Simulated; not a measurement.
Frequency calculation, with input and output: SiHCl₂O₂

- system: SiHCl₂O₂, multiplicity 2
- method: HF/3-21G, UHF

The geometry was optimised with HF/3-21G. Figures and captions count atoms from 1; the log counts them from 0 in places.

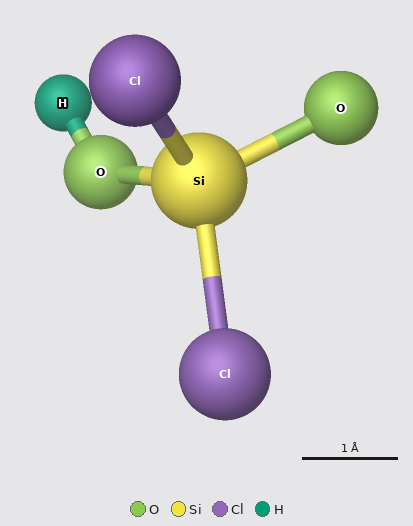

Fig. 1: The structure as given in the input (ball-and-stick view, seen at a tilt).

**Key numbers**

- outcome: converged
- total energy: −1351.602331 hartree
- basis functions: 59
- largest force: 0.002 eV/Å
- ⟨S²⟩: 0.754
- zero-point energy: 0.020960 hartree
- dipole moment: 3.38 D
- wavenumbers, lowest and highest: 148 and 4000 cm⁻¹
- hardware: 1 thread of Arm Neoverse V2, 24 GiB of memory available, shared host
- wall time: 31 s
- peak memory: 0.17 GiB

**Input file**
```yaml
crystal:
  periodic: [false, false, false]
  atoms:
    - {symbol: O, position_ang: [-1.336854, 0.148745, 1.251800]}
    - {symbol: Si, position_ang: [-0.288755, 0.055206, -0.099500]}
    - {symbol: O, position_ang: [1.041631, -0.819927, 0.209289]}
    - {symbol: Cl, position_ang: [-1.258410, -0.808202, -1.761587]}
    - {symbol: Cl, position_ang: [0.132524, 2.105077, -0.496554]}
    - {symbol: H, position_ang: [1.751863, -0.744999, 0.850353]}
basis:
  gaussian:
    orbitals: 3-21G.json
total_charge: 0
magnetization:
  spin_polarized: true
  initial_magnetization: 1
hamiltonian:
  xc: hf
phonons:
  temperatures:
    t_min: 298.15
    t_max: 298.15
    t_step: 1
```

Launch command:
```bash
dft run input.yaml --threads 1 --pin off --max-ram 3480MiB --events-out events.jsonl --progress --plain --runs-dir runs
```

**The program's output**
```
Functional definition: HF
  name "HF"
  exchange = exact_x
  correlation = 0
678 factors; integrals over basis functions are off by at most 1.3e-4 eV
mean field evaluation 1: about -36773.5127 eV, gradient 2.7e1 eV
mean field evaluation 2: about -36773.6570 eV, gradient 2.7e1 eV
mean field evaluation 4: about -36778.7042 eV, gradient 3.4e0 eV
mean field evaluation 8: about -36778.9654 eV, gradient 2.8e-1 eV
mean field evaluation 16: about -36778.9731 eV, gradient 1.7e-5 eV
mean field evaluation 32: about -36778.9189 eV, gradient 1.2e-1 eV
mean field evaluation 64: about -36777.8571 eV, gradient 3.7e0 eV
mean field evaluation 96: about -36773.4727 eV, gradient 2.7e1 eV
mean field -36778.97307244 eV, -1351.6023307290 hartree, gradient 3.2e-7 eV, S^2 0.754469; 3 other end points of the search recorded, 0 dependent functions left out
the calculation of the forces begins
reference -36778.97307244 eV, -1351.6023307290 hartree; 33, 32 occupied and 26, 27 virtual orbitals, 678 factors
these checks for a lower state are left out or cut short: stability, starts, cluster_reference, orbital_swaps, neighbouring_geometries, increment
678 factors; integrals over basis functions are off by at most 1.3e-4 eV
mean field evaluation 128: about -36778.9730 eV, gradient 4.1e-6 eV
mean field -36778.97302953 eV, -1351.6023291519 hartree, gradient 3.2e-6 eV, S^2 0.754449; 0 other end points of the search recorded, 0 dependent functions left out
[... from here on the field's lines of each further geometry are left out, up to the last ...]
the calculation of the forces begins
reference -36778.97299290 eV, -1351.6023278059 hartree; 33, 32 occupied and 26, 27 virtual orbitals, 678 factors
these checks for a lower state are left out or cut short: stability, starts, cluster_reference, orbital_swaps, neighbouring_geometries, increment
678 factors; integrals over basis functions are off by at most 1.3e-4 eV
mean field -36778.97299981 eV, -1351.6023280599 hartree, gradient 3.2e-6 eV, S^2 0.754469; 0 other end points of the search recorded, 0 dependent functions left out
the calculation of the forces begins
reference -36778.97299981 eV, -1351.6023280599 hartree; 33, 32 occupied and 26, 27 virtual orbitals, 678 factors
Total energy: -36778.97307244 eV, -1351.6023307290 hartree
Atom 0 at    -1.336854     0.148745     1.251800 Å, force     0.000057     0.000229     0.000010 eV/Å
Atom 1 at    -0.288755     0.055206    -0.099500 Å, force    -0.000312    -0.001511     0.000411 eV/Å
Atom 2 at     1.041631    -0.819927     0.209289 Å, force     0.001376     0.000785     0.001274 eV/Å
Atom 3 at    -1.258410    -0.808202    -1.761587 Å, force     0.000072     0.000124    -0.000148 eV/Å
Atom 4 at     0.132524     2.105077    -0.496554 Å, force     0.000285     0.000581    -0.000116 eV/Å
Atom 5 at     1.751863    -0.744999     0.850353 Å, force    -0.001478    -0.000208    -0.001430 eV/Å
Dipole moment:     0.511746    -0.178373     0.449502 e Å
Vibrations: 148.16 191.91 235.99 263.29 288.58 322.34 480.66 564.72 651.72 934.60 1118.18 4000.44 cm⁻¹, zero-point energy 0.570364 eV
```

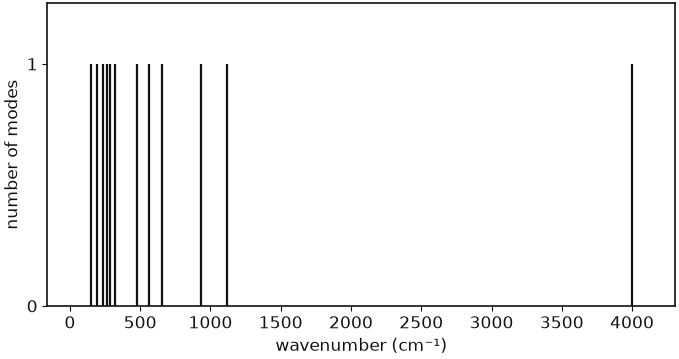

Fig. 2: Harmonic vibrational wavenumbers from the force constants; neighbouring modes closer than 18 cm⁻¹ are counted in one stick. 12 modes from 148 to 4000 cm⁻¹, none imaginary.

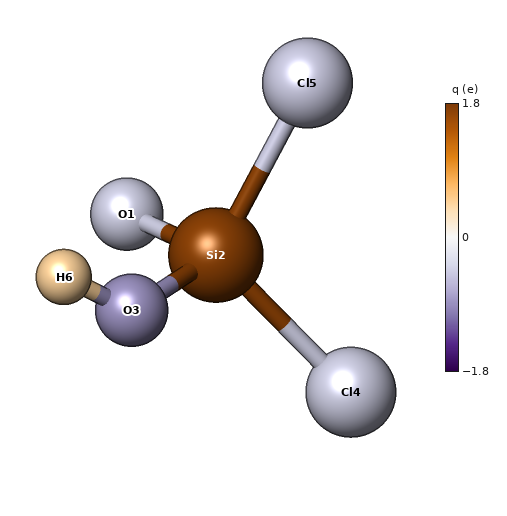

Fig. 3: Mulliken charges, as the colour of each atom (ball-and-stick view, seen at a tilt; atoms are numbered from 1 in the order of the input; Mulliken charges depend strongly on the basis). By element: O −0.87 to −0.42, Si +1.71, Cl −0.46 to −0.43 and H +0.47 e.
